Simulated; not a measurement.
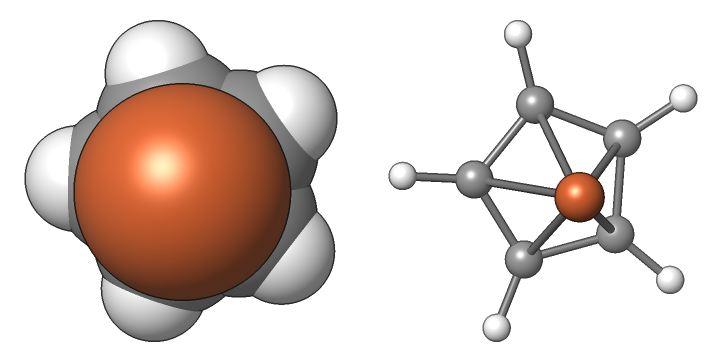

Simulated data, not a measurement (program: the program).

Both panels show the same species. Colours: iron orange, carbon grey, hydrogen white.

Charge 0, doublet. Geometry: a fixed input geometry, not necessarily a minimum. Other spin states may lie lower.

Description:

It has 11 atoms: 5 carbon, 5 hydrogen and 1 iron (C5H5Fe). It is an open-shell species.
